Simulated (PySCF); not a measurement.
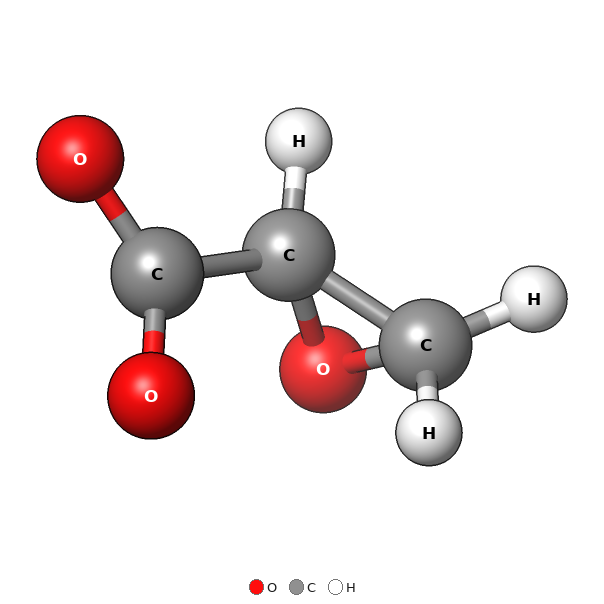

The species has charge −1 and is a spin singlet. The geometry was computed by an optimisation with GFN2-xTB. No frequency run is at hand to confirm it as a minimum. Level of theory: PBE0/def2-SVPD, gas phase (PySCF 2.14.0).

Computed properties:

The species is C3H3O3(-) (`O=C([O-])[C@H]1CO1`).
- HOMO energy (Kohn–Sham orbital): −1.75 eV
- mean static polarisability: 53.5 bohr³

Timing: the TDDFT PBE0/def2-SVPD run behind this (9 atoms in its input) needed 23 s of wall time on one thread of Arm Neoverse N1, with a peak memory of 0.64 GiB. The host was shared with other jobs.
